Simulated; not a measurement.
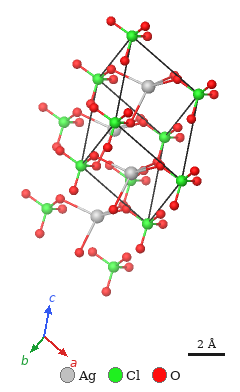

This is the input geometry for a relaxation of a crystal of AgClO4 (set up in I-42m). Style: ball-and-stick. Shown: the cell of the calculation, repeated 1 × 2 × 1 with one cell outlined, from a free direction.

Case: volume × 1.06, shape and atoms relaxed.

Computed with DFT PBEsol, scalar-relativistic, plane waves, PAW.

Input
```yaml
crystal:
  lattice:
    - [-2.4826316341, 2.4826316341, 3.5208394019]
    - [2.4826316341, -2.4826316341, 3.5208394019]
    - [2.4826316341, 2.4826316341, -3.5208394019]
  atoms:
    - { symbol: Ag, position: [0.5, 0.5, 0.0] }
    - { symbol: Cl, position: [0.0, 0.0, 0.0] }
    - { symbol: O, position: [0.2934491851, 0.2934491851, 0.3404058601] }
    - { symbol: O, position: [0.7065508149, 0.0469566749, 0.0] }
    - { symbol: O, position: [0.9530433251, 0.9530433251, 0.6595941399] }
    - { symbol: O, position: [0.0469566749, 0.7065508149, 0.0] }
basis:
  ecutwfc: 420
kpoints:
  mp_grid: { grid: [8, 8, 8] }
hamiltonian:
  xc: pbesol
scf:
  occupations: { method: gaussian, width: 0.02 }
output:
  forces: true
  stress: true
  eigenvalues: true
  write_density: true
  write_potential: true
  elf: true
  volumetric_format: npy
relax:
  adjacent_minimum: "off"
  f_tol: 0.01
  max_steps: 30
  cell: { stress_tol: 0.1, fix: [volume] }
```

Command:
```bash
dft run input.yaml --threads 2 --pin off --max-ram 5120MiB --backend cpu --events-out ev --progress --plain --runs-dir out
```

What does the optimiser find from here?

Answer. The energy falls by 19.3 meV per cell of the calculation in 5 accepted moves (8 points after the start). Largest force component: 0.36 eV/Å at the start, 0.0069 eV/Å at the end. The pressure goes from −3.75 to −1.40 GPa. At 3 points the geometry stayed and the basis and grid were re-selected for the new cell (energy shift of 0.7 meV per cell of the calculation at most each time). The largest moves relative to the cell, 0.031 Å, are those of O3, O4, O5 and O6. O3 goes along [−2 −2 1]. Cl and Ag stay in place. The drawn cell changes at constant volume: a = b = c 4.972 → 5.006 Å (+0.7 %), α 120.1° → 121.4°, β 120.1° → 121.4°, γ 89.8° → 87.7°. Near-neighbour distances that change, for instance: Ag1–O3 2.473 → 2.439 Å, Cl2–O3 1.477 → 1.463 Å. The space group stays I-42m (No. 121). The run took 86 s on 2 threads of Arm Neoverse V2, with other jobs on the host, peak memory 0.44 GiB.

After the run, drawn alike:

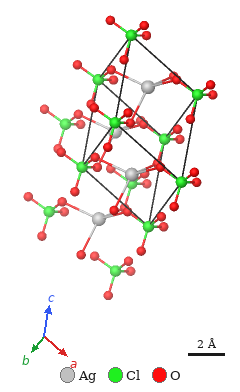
